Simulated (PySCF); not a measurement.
```yaml
atoms:
  - { symbol: N, position_ang: [-0.3628, -0.8563, 2.8113] }
  - { symbol: C, position_ang: [0.1492, -0.6810, 1.8021] }
  - { symbol: C, position_ang: [0.7896, -0.4510, 0.5452] }
  - { symbol: Si, position_ang: [2.2051, 0.8586, 0.8460] }
  - { symbol: C, position_ang: [1.5260, -1.6631, 0.0853] }
  - { symbol: O, position_ang: [1.7710, -1.9207, -1.0624] }
  - { symbol: C, position_ang: [-0.1865, 0.0639, -0.5133] }
  - { symbol: C, position_ang: [-1.4661, -0.7650, -0.7375] }
  - { symbol: C, position_ang: [-2.2839, 0.5347, -0.7171] }
  - { symbol: C, position_ang: [-1.0590, 1.2788, -0.1615] }
  - { symbol: H, position_ang: [2.8049, 1.1014, -0.4606] }
  - { symbol: H, position_ang: [3.1562, 0.2879, 1.7958] }
  - { symbol: H, position_ang: [1.5516, 2.0431, 1.3920] }
  - { symbol: H, position_ang: [1.8816, -2.3122, 0.9097] }
  - { symbol: H, position_ang: [0.3637, 0.2032, -1.4456] }
  - { symbol: H, position_ang: [-1.4985, -1.3487, -1.6546] }
  - { symbol: H, position_ang: [-1.6939, -1.4159, 0.1057] }
  - { symbol: H, position_ang: [-3.1658, 0.5308, -0.0816] }
  - { symbol: H, position_ang: [-2.5647, 0.8706, -1.7128] }
  - { symbol: H, position_ang: [-0.7971, 2.2160, -0.6493] }
  - { symbol: H, position_ang: [-1.1297, 1.4420, 0.9131] }
```

Geometry: GFN2-xTB.

Level of theory: PBE0/pcSseg-1, SCF density, gas phase, non-relativistic (PySCF).

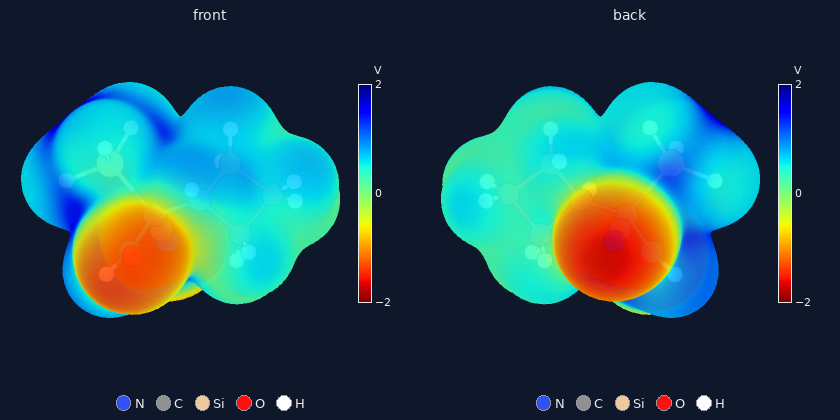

C7H11NOSi. The electrostatic potential painted on the density surface at 0.002 e/bohr³, seen from the front and from behind; red is negative and blue positive.

Which sites attract a positive test charge, and which a negative one?

A positive charge is drawn to the negative regions and a negative charge to the positive ones. The most negative region (about −1.7 V) lies over N1, the most positive (about +1.9 V) over Si4. N1 is a likely acceptor of a hydrogen bond.

How polar is the molecule by this calculation?

Its dipole moment is 2.62 D.

Run time: the PBE0/pcSseg-1 NMR shielding run behind this (21 atoms in its input) took 1.9 min of wall time on one thread of Arm Neoverse N1, with a peak memory of 1.1 GiB. The host was shared with other jobs.
